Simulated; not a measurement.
# CH5AlFNSe: two torsions, part 2 of 2

Aim: map the energy of CH5AlFNSe over two coordinates, and find its wells, ridges and stiffness.

RKS PBE-D4/def2-SVP. The steps go on from the part before.

## Step 5: The run at (−140°, −120°)

Contents of input.yaml:

```yaml
crystal:
  periodic: [false, false, false]
  atoms:
    - { symbol: "N", position_ang: [-1.818837, 0.90419, 1.120517] }
    - { symbol: C, position_ang: [-0.765802, 0.39132, 0.489989] }
    - { symbol: F, position_ang: [-0.18497, -2.275183, -0.297948] }
    - { symbol: Se, position_ang: [-0.171941, 0.888157, -1.151153] }
    - { symbol: Al, position_ang: [0.346215, -1.604216, -1.800221] }
    - { symbol: H, position_ang: [-1.722305, 1.363896, 2.030428] }
    - { symbol: H, position_ang: [-2.752609, 0.850427, 0.708026] }
    - { symbol: H, position_ang: [-0.198232, -0.409403, 1.008975] }
    - { symbol: H, position_ang: [-0.659712, -1.864373, -3.022372] }
    - { symbol: H, position_ang: [1.940277, -1.590637, -1.979807] }
basis:
  gaussian: { orbitals: def2-SVP }
hamiltonian:
  xc: pbe
  dispersion: d4
output:
  forces: true
```

Run with:

```console
> dft run input.yaml --threads 1 --pin off --max-ram 2560MiB --backend cpu --events-out ev --progress --plain --runs-dir out
```

The log of the run:

```text
Warning: RAYON_NUM_THREADS=1 ignored (pool sized by the plan → 1); use --threads N
Engine: dft, aarch64-unknown-linux-gnu
Functional definition: PBE
  parameter kappa = 0.804
  parameter beta = 0.06672455060314922
  exchange = pbe_x(kappa = kappa, mu = beta*pi^2/3)
  correlation = pbe_c(beta = beta)
1307 factors; their error is unknown
mean field evaluation 1: about -77227.0228 eV, gradient 7.5e1 eV
mean field evaluation 2: about -77156.0796 eV, gradient 1.9e2 eV
mean field evaluation 4: about -77236.7353 eV, gradient 3.3e1 eV
mean field evaluation 8: about -77239.4989 eV, gradient 2.4e-1 eV
mean field evaluation 16: about -77239.3511 eV, gradient 2.1e-3 eV
mean field -77239.35112080 eV, -2838.4937989767 hartree, gradient 6.9e-5 eV, S^2 0.000000; 0 other end points of the search recorded, 0 dependent functions left out
the calculation of the forces begins
reference -77239.35116282 eV, -2838.4938005211 hartree; 37, 37 occupied and 80, 80 virtual orbitals, 1307 factors
Total energy: -77239.57712419 eV, -2838.5021044482 hartree
Atom 0 at    -1.818837     0.904190     1.120517 Å, force    -1.125524     0.651997     0.515469 eV/Å
Atom 1 at    -0.765802     0.391320     0.489989 Å, force     1.284887    -0.826825    -0.465954 eV/Å
Atom 2 at    -0.184970    -2.275183    -0.297948 Å, force     0.071864     0.127537    -0.151990 eV/Å
Atom 3 at    -0.171941     0.888157    -1.151153 Å, force    -0.712679    -0.263791    -0.354471 eV/Å
Atom 4 at     0.346215    -1.604216    -1.800221 Å, force     0.306196    -0.191272     0.345725 eV/Å
Atom 5 at    -1.722305     1.363896     2.030428 Å, force    -0.210117    -0.766213     0.379937 eV/Å
Atom 6 at    -2.752609     0.850427     0.708026 Å, force     0.128204     0.884511    -0.356030 eV/Å
Atom 7 at    -0.198232    -0.409403     1.008975 Å, force     0.325905     0.308803     0.156849 eV/Å
Atom 8 at    -0.659712    -1.864373    -3.022372 Å, force    -0.069758     0.137578    -0.011656 eV/Å
Atom 9 at     1.940277    -1.590637    -1.979807 Å, force     0.001022    -0.062326    -0.057879 eV/Å
Dipole moment:    -0.652881     0.912407     0.850044 e Å
```

Run time: 4.5 s. Hardware: 1 thread of Arm Neoverse V1, shared host; peak memory 0.15 GiB.

Energy on the map's scale: 115 kJ/mol.

## Step 6: Point (−60°, −140°)

Contents of input.yaml:

```yaml
crystal:
  periodic: [false, false, false]
  atoms:
    - { symbol: "N", position_ang: [-1.818837, 0.90419, 1.120517] }
    - { symbol: C, position_ang: [-0.765802, 0.39132, 0.489989] }
    - { symbol: F, position_ang: [-3.166665, -0.972568, -0.176434] }
    - { symbol: Se, position_ang: [-0.454278, 0.485564, -1.29521] }
    - { symbol: Al, position_ang: [-2.688388, -0.78989, -1.827815] }
    - { symbol: H, position_ang: [-1.722305, 1.363896, 2.030428] }
    - { symbol: H, position_ang: [-2.752609, 0.850427, 0.708026] }
    - { symbol: H, position_ang: [-0.009767, -0.140489, 1.104993] }
    - { symbol: H, position_ang: [-3.535151, 0.308348, -2.634096] }
    - { symbol: H, position_ang: [-2.160201, -2.1442, -2.506291] }
basis:
  gaussian: { orbitals: def2-SVP }
hamiltonian:
  xc: pbe
  dispersion: d4
output:
  forces: true
```

Run with:

```console
> dft run input.yaml --threads 1 --pin off --max-ram 2560MiB --backend cpu --events-out ev --progress --plain --runs-dir out
```

The log of the run:

```text
Warning: RAYON_NUM_THREADS=1 ignored (pool sized by the plan → 1); use --threads N
Engine: dft, aarch64-unknown-linux-gnu
Functional definition: PBE
  parameter kappa = 0.804
  parameter beta = 0.06672455060314922
  exchange = pbe_x(kappa = kappa, mu = beta*pi^2/3)
  correlation = pbe_c(beta = beta)
1307 factors; their error is unknown
mean field evaluation 1: about -77229.6954 eV, gradient 6.9e1 eV
mean field evaluation 2: about -77180.0485 eV, gradient 1.6e2 eV
mean field evaluation 4: about -77238.5095 eV, gradient 2.4e1 eV
mean field evaluation 8: about -77239.9124 eV, gradient 2.0e-1 eV
mean field evaluation 16: about -77239.7643 eV, gradient 2.1e-3 eV
mean field -77239.76429225 eV, -2838.5089827476 hartree, gradient 1.8e-5 eV, S^2 0.000000; 0 other end points of the search recorded, 0 dependent functions left out
the calculation of the forces begins
reference -77239.76433374 eV, -2838.5089842721 hartree; 37, 37 occupied and 80, 80 virtual orbitals, 1307 factors
Total energy: -77240.00613422 eV, -2838.5178702760 hartree
Atom 0 at    -1.818837     0.904190     1.120517 Å, force     0.119508     0.055002     0.481478 eV/Å
Atom 1 at    -0.765802     0.391320     0.489989 Å, force     0.129923     0.052682     0.077473 eV/Å
Atom 2 at    -3.166665    -0.972568    -0.176434 Å, force    -0.190232     0.097963    -0.160925 eV/Å
Atom 3 at    -0.454278     0.485564    -1.295210 Å, force     0.070487    -0.661000    -0.388415 eV/Å
Atom 4 at    -2.688388    -0.789890    -1.827815 Å, force    -0.244907     0.120070    -0.090965 eV/Å
Atom 5 at    -1.722305     1.363896     2.030428 Å, force    -0.062101    -0.719083     0.323393 eV/Å
Atom 6 at    -2.752609     0.850427     0.708026 Å, force    -0.149531     0.290626    -0.502607 eV/Å
Atom 7 at    -0.009767    -0.140489     1.104993 Å, force     0.320605     0.785803     0.208780 eV/Å
Atom 8 at    -3.535151     0.308348    -2.634096 Å, force    -0.088292    -0.057726     0.001974 eV/Å
Atom 9 at    -2.160201    -2.144200    -2.506291 Å, force     0.094542     0.035663     0.049815 eV/Å
Dipole moment:     0.325066     0.569825     0.972800 e Å
```

It took 4.5 s on 1 thread of Arm Neoverse V1, shared host; peak memory 0.15 GiB.

Energy on the map's scale: 73 kJ/mol.

## Step 7: All points together

324 points were computed. Energies in kJ/mol, from the relaxed molecule at the same level; the table lists every other line.

```csv
"dihedral H6–N1–C2–Se4 (°) ↓, dihedral N1–C2–Se4–Al5 (°) →",−180,−140,−100,−60,−20,20,60,100,140
140,46,74,98,80,112,148,74,95,65
100,143,173,209,173,213,235,172,205,165
60,95,115,149,119,190,156,126,153,124
20,12,32,58,45,111,85,47,59,36
−20,12,36,60,47,86,108,46,58,31
−60,95,125,153,126,157,188,119,149,115
−100,142,166,205,172,236,212,173,209,172
−140,46,65,95,73,150,111,80,98,73
−180,0,21,45,35,83,81,35,45,21
```

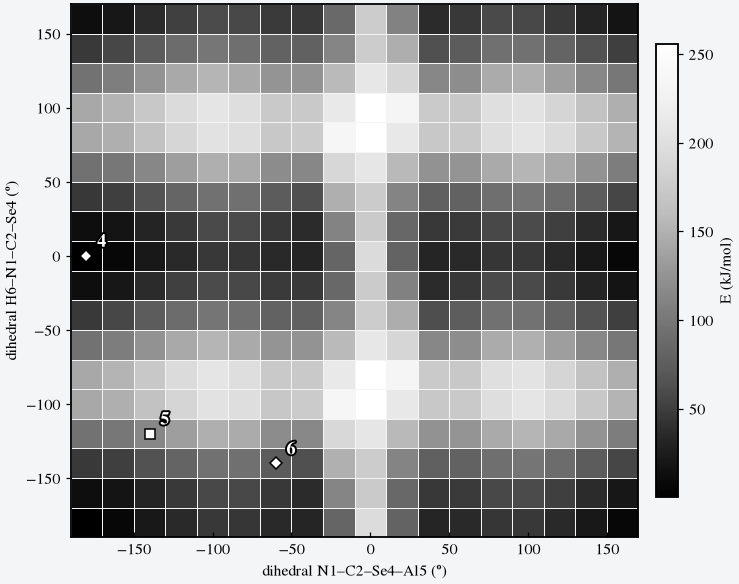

The map; numbers mark the steps of this session that print a point's run. Drawn: one coloured cell a grid point.

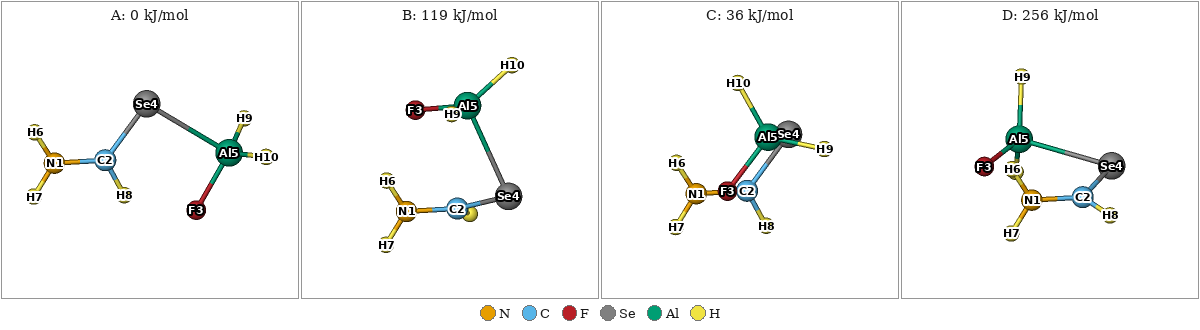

Structures on the grid, at one scale: A at (−180°, 0°); B at (−60°, 60°); C at (60°, 0°); D at (0°, −80°).

On the same grid, largest force on an atom (eV/Å):

```csv
"dihedral H6–N1–C2–Se4 (°) ↓, dihedral N1–C2–Se4–Al5 (°) →",−180,−140,−100,−60,−20,20,60,100,140
140,0.8,1.0,1.1,1.0,2.9,6.5,0.9,0.8,0.9
100,2.6,2.4,2.2,2.0,3.0,4.1,2.0,2.1,2.3
60,1.7,1.6,1.3,1.1,5.1,2.7,1.1,1.3,1.6
20,0.4,0.5,0.6,0.6,6.4,3.6,0.7,0.9,0.7
−20,0.4,0.7,0.9,0.7,3.6,6.2,0.6,0.6,0.5
−60,1.7,1.6,1.3,1.1,2.8,5.0,1.1,1.3,1.6
−100,2.6,2.3,2.1,2.0,4.1,3.0,2.0,2.2,2.5
−140,0.8,0.9,0.8,0.9,6.6,2.9,1.0,1.1,1.0
−180,0.1,0.4,0.7,0.8,5.0,4.9,0.8,0.7,0.4
```

The dipole moment (D) at each point:

```tsv
dihedral H6–N1–C2–Se4 (°) ↓, dihedral N1–C2–Se4–Al5 (°) →	−180	−140	−100	−60	−20	20	60	100	140
140	7.24	7.06	6.43	5.62	4.96	4.04	5.64	6.70	7.24
100	6.04	5.84	5.08	4.37	4.04	3.83	4.37	5.37	6.03
60	6.75	6.76	6.20	5.07	3.97	4.58	5.07	5.85	6.54
20	7.50	7.48	6.95	6.00	4.31	5.02	5.98	6.80	7.37
−20	7.50	7.38	6.80	5.97	5.01	4.32	6.01	6.95	7.48
−60	6.75	6.54	5.84	5.07	4.59	3.97	5.07	6.19	6.76
−100	6.05	6.03	5.37	4.36	3.83	4.04	4.37	5.08	5.84
−140	7.24	7.24	6.70	5.64	4.04	4.96	5.63	6.43	7.06
−180	7.58	7.51	6.97	6.10	4.72	4.73	6.11	6.97	7.51
```

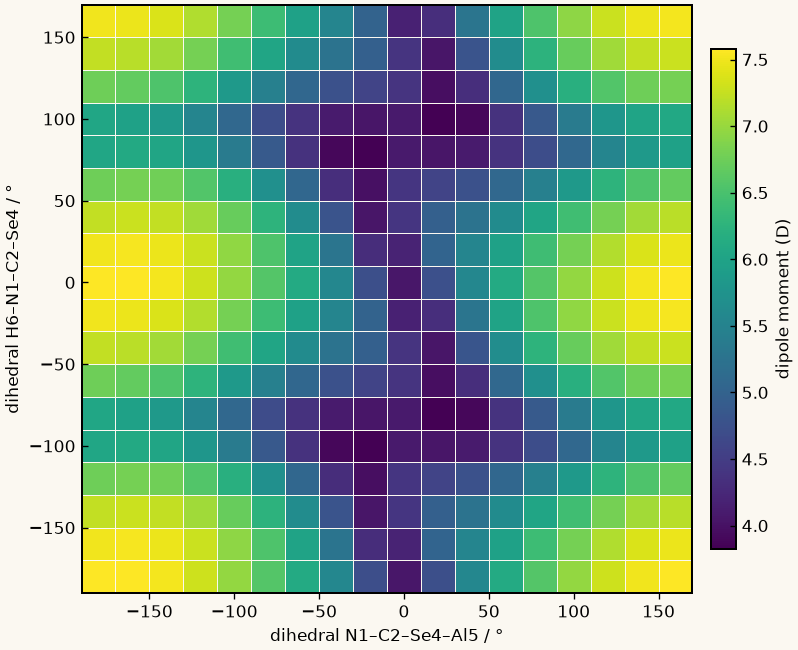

The dipole moment over the grid. The picture shows one coloured cell a grid point.

## Step 8: What came out

The summary covers parts 1 to 2.

| quantity | value |
| --- | --- |
| lowest point | (−180°, 0°), 0 kJ/mol |
| highest computed point | (0°, −80°), 256 kJ/mol above the lowest |
| largest force on an atom (eV/Å) | 0.0 at (−180°, 0°) to 11.5 at (0°, −180°); 0.0 at the lowest point |
| dipole moment (D) | 3.83 at (20°, −80°) to 7.58 at (−180°, 0°); 7.58 at the lowest point |
| time for the whole task | 28 min on 1 thread, shared host |

What this shows: The lowest computed point is at (−180°, 0°), 0 kJ/mol from the relaxed molecule at the same level. The highest computed point, (0°, −80°), lies 256 kJ/mol above the lowest. Between some neighbouring points the energy changes steeply, from close contacts of the rigid frames or a change of state; the map doesn't tell which.
